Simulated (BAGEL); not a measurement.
# PBE0/cc-pVDZ (density fitting with cc-pvqz-jkfit) run of C2H2BrF3 (SMILES FC(F)(F)CBr)

Aim: the energy change on altering one bond length of C2H2BrF3 at PBE0/cc-pVDZ (density fitting with cc-pvqz-jkfit), from 2 runs. 

The results are computed with BAGEL 1.2.2.

4 further runs of the same task are left out: 2 that didn't finish, 2 set aside as unsound or not needed. Runs told in other sessions of the task aren't counted.

## Step 1: The structure to begin with

The species is C2H2BrF3 (8 atoms), meant as a singlet with charge 0. SMILES: `FC(F)(F)CBr`. The coordinates come from a PBE0-D4/def2-TZVP relaxation.

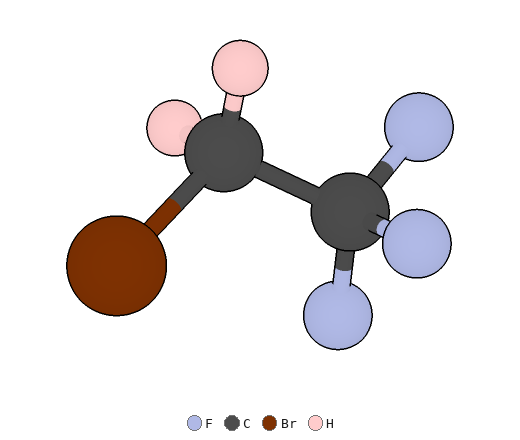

Viewed from a chosen angle; fluorine light blue, carbon dark grey, bromine brown, hydrogen pink.

## Step 2: A single-point energy at PBE0/cc-pVDZ (density fitting with cc-pvqz-jkfit)

input.json

```json
{ "bagel" : [

{
  "title" : "molecule",
  "basis" : "cc-pvdz.json",
  "df_basis" : "cc-pvqz-jkfit",
  "angstrom" : true,
  "geometry" : [
    { "atom" : "F", "xyz" : [   -0.617610,   -1.087860,    1.204820 ] },
    { "atom" : "C", "xyz" : [    0.254000,   -0.649530,    0.298010 ] },
    { "atom" : "F", "xyz" : [    1.413410,   -0.426740,    0.914470 ] },
    { "atom" : "F", "xyz" : [    0.449540,   -1.639120,   -0.587500 ] },
    { "atom" : "C", "xyz" : [   -0.248100,    0.566100,   -0.443520 ] },
    { "atom" : "Br", "xyz" : [   -0.560950,    2.058650,    0.726410 ] },
    { "atom" : "H", "xyz" : [   -1.186080,    0.316740,   -0.933490 ] },
    { "atom" : "H", "xyz" : [    0.495780,    0.861790,   -1.179220 ] }
  ]
},
{ "title" : "ks", "xc_func" : "pbe0" },
{ "title" : "print", "file" : "orbitals.molden", "orbitals" : true }

]}
```

The basis set cc-pVDZ is read from a file made from the Basis Set Exchange's data (not shown).

The run is started by

```bash
$ BAGEL_NUM_THREADS=1 BAGEL input.json > input.out
```

Log:

```text
* using 1 threads per process

  ===============================================================
  ===============================================================

  *** Geometry ***

  { "atom" : "F", "xyz" : [     -1.167114,     -2.055757,      2.276780 ] },
  { "atom" : "C", "xyz" : [      0.479990,     -1.227434,      0.563157 ] },
  { "atom" : "F", "xyz" : [      2.670958,     -0.806422,      1.728098 ] },
  { "atom" : "F", "xyz" : [      0.849507,     -3.097488,     -1.110214 ] },
  { "atom" : "C", "xyz" : [     -0.468841,      1.069774,     -0.838131 ] },
  { "atom" : "Br", "xyz" : [     -1.060042,      3.890285,      1.372716 ] },
  { "atom" : "H", "xyz" : [     -2.241366,      0.598552,     -1.764040 ] },
  { "atom" : "H", "xyz" : [      0.936888,      1.628547,     -2.228403 ] },

  Number of auxiliary basis functions:      850

  Since a DF basis is specified, we compute 2- and 3-index integrals:
    o Being stored without compression. Storage requirement is 0.078 GB

  Number of basis functions:      107
  Number of electrons      :       76

    * METHOD: MOLECULE                             0.98

  *** Kohn-Sham DFT ***

    * Removing 16395 points whose weight is below 1.00e-10
    * Grid points: 102853

  === Nuclear Repulsion ===
   449.7958999338

       - DIIS with orbital gradients will be used.

  === KS iteration (pbe0 / cc-pvdz.json) ===
      0      -2887.47322421          0.11180333           0.81
      1      -2704.81776316          0.29666789           0.74
      2      -2800.37806198          0.18794795           0.75
      3      -2891.95815517          0.12977300           0.75
      4      -2928.64154083          0.14312028           0.75
      5      -2945.44693892          0.06178953           0.73
      6      -2945.88903443          0.05610034           0.73
      7      -2950.24102268          0.01450811           0.72
      8      -2950.16393034          0.01352663           0.74
      9      -2950.42698507          0.00211086           0.75
     10      -2950.43228282          0.00125897           0.75
     11      -2950.43435185          0.00026470           0.76
     12      -2950.43442034          0.00011019           0.75
     13      -2950.43443118          0.00004280           0.73
     14      -2950.43443304          0.00001236           0.75
     15      -2950.43443317          0.00000457           0.76
     16      -2950.43443319          0.00000209           0.75
     17      -2950.43443319          0.00000062           0.73
     18      -2950.43443319          0.00000018           0.74
     19      -2950.43443319          0.00000009           0.75
     20      -2950.43443319          0.00000004           0.75
     21      -2950.43443319          0.00000001           0.72
    * SCF iteration converged.

    * Permanent dipole moment:
           (    0.150655,    -0.170859,     0.654544) a.u.

    * METHOD: KS                                  17.16

    * METHOD: PRINT                                0.03

  ===============================================================
```

Wall time 18 s (1 thread of Arm Neoverse V1, shared host); peak memory 0.6 GiB.

## Step 3: The distorted shape

job.json

```json
{ "bagel": [

{
  "title": "molecule",
  "basis": "cc-pvdz.json",
  "df_basis": "cc-pvqz-jkfit",
  "angstrom": "true",
  "geometry": [
    { "atom": "F", "xyz": [      -0.461184,      -1.834142,       0.619849 ] },
    { "atom": "C", "xyz": [       0.410426,      -1.395812,      -0.286961 ] },
    { "atom": "F", "xyz": [       1.569836,      -1.173022,       0.329499 ] },
    { "atom": "F", "xyz": [       0.605966,      -2.385402,      -1.172471 ] },
    { "atom": "C", "xyz": [      -0.091674,      -0.180182,      -1.028491 ] },
    { "atom": "Br", "xyz": [      -0.560950,       2.058650,       0.726410 ] },
    { "atom": "H", "xyz": [      -1.029654,      -0.429542,      -1.518461 ] },
    { "atom": "H", "xyz": [       0.652206,       0.115508,      -1.764191 ] }
  ]
},

{ "title": "ks", "xc_func": "pbe0", "charge": 0 },

{ "title": "print", "file": "orbitals.molden", "orbitals": "true" }

]}
```

The basis set cc-pVDZ is read from a file made from the Basis Set Exchange's data (not shown).

The run is started by

```bash
$ BAGEL_NUM_THREADS=1 BAGEL job.json > job.out
```

Log:

```text
* using 1 threads per process

  ===============================================================
  ===============================================================

  *** Geometry ***

  { "atom" : "F", "xyz" : [     -0.871511,     -3.466026,      1.171345 ] },
  { "atom" : "C", "xyz" : [      0.775593,     -2.637702,     -0.542278 ] },
  { "atom" : "F", "xyz" : [      2.966560,     -2.216690,      0.622663 ] },
  { "atom" : "F", "xyz" : [      1.145110,     -4.507756,     -2.215649 ] },
  { "atom" : "C", "xyz" : [     -0.173239,     -0.340495,     -1.943566 ] },
  { "atom" : "Br", "xyz" : [     -1.060042,      3.890285,      1.372716 ] },
  { "atom" : "H", "xyz" : [     -1.945764,     -0.811717,     -2.869475 ] },
  { "atom" : "H", "xyz" : [      1.232491,      0.218278,     -3.333838 ] },

  Number of auxiliary basis functions:      850

  Since a DF basis is specified, we compute 2- and 3-index integrals:
    o Being stored without compression. Storage requirement is 0.078 GB

  Number of basis functions:      107
  Number of electrons      :       76

    * METHOD: MOLECULE                             0.96

  *** Kohn-Sham DFT ***

    * Removing 15300 points whose weight is below 1.00e-10
    * Grid points: 103948

  === Nuclear Repulsion ===
   390.7548305310

       - DIIS with orbital gradients will be used.

  === KS iteration (pbe0 / cc-pvdz.json) ===
      0      -2884.22724314          0.10071317           0.81
      1      -2724.67533711          0.28198480           0.76
      2      -2837.65641054          0.09809206           0.75
      3      -2730.92636029          0.21511581           0.73
      4      -2800.96992762          0.14490942           0.74
      5      -2924.84435717          0.08921197           0.75
      6      -2929.38601994          0.07138387           0.75
      7      -2932.27125766          0.07549267           0.75
      8      -2837.96712801          0.19434976           0.75
      9      -2947.38043948          0.05759362           0.75
     10      -2899.47985502          0.15808261           0.74
     11      -2946.96432294          0.03943858           0.75
     12      -2947.59317197          0.05036126           0.76
     13      -2946.44602327          0.04043160           0.76
     14      -2950.07336599          0.01316467           0.75
     15      -2950.26353736          0.00824666           0.74
     16      -2950.31288267          0.00407112           0.75
     17      -2950.33490023          0.00106079           0.77
     18      -2950.33625559          0.00021748           0.74
     19      -2950.33631408          0.00005451           0.77
     20      -2950.33631799          0.00001820           0.73
     21      -2950.33631836          0.00000477           0.73
     22      -2950.33631840          0.00000195           0.74
     23      -2950.33631840          0.00000220           0.76
     24      -2950.33631841          0.00000053           0.76
     25      -2950.33631841          0.00000030           0.76
     26      -2950.33631841          0.00000019           0.76
     27      -2950.33631841          0.00000005           0.77
     28      -2950.33631841          0.00000004           0.77
     29      -2950.33631841          0.00000003           0.77
     30      -2950.33631841          0.00000001           0.76
     31      -2950.33631841          0.00000001           0.77
    * SCF iteration converged.

    * Permanent dipole moment:
           (    0.015839,     0.411568,     1.024112) a.u.

    * METHOD: KS                                  24.88

    * METHOD: PRINT                                0.03

  ===============================================================
```

Wall time 26 s (1 thread of Arm Neoverse V1, shared host); peak memory 0.61 GiB.

## Step 4: Summary of results

At PBE0/cc-pVDZ (density fitting with cc-pvqz-jkfit):

| quantity | value |
| --- | --- |
| first shape: total energy | -2950.43443 Eh |
| first shape: dipole moment | 1.76 D |
| first shape: HOMO energy | -8.37 eV |
| first shape: LUMO energy | -0.27 eV |
| first shape: HOMO–LUMO gap | 8.10 eV |
| distorted shape: total energy | -2950.33632 Eh |
| distorted shape: dipole moment | 2.81 D |
| distorted shape: HOMO energy | -8.06 eV |
| distorted shape: LUMO energy | -5.04 eV |
| distorted shape: HOMO–LUMO gap | 3.02 eV |
| energy change with the C5–Br6 bond stretched from 1.922 to 2.883 Å | 2.670 eV |

What this shows: One bond (distorted shape) is far stretched, which a spin-restricted single reference describes badly; a broken-symmetry solution may lie lower. With the C5–Br6 bond stretched from 1.922 to 2.883 Å the energy rises by 2.67 eV (62 kcal/mol). The first shape isn't relaxed at this level, so the change isn't measured from a minimum. A restricted reference can't describe the breaking bond well at this length.
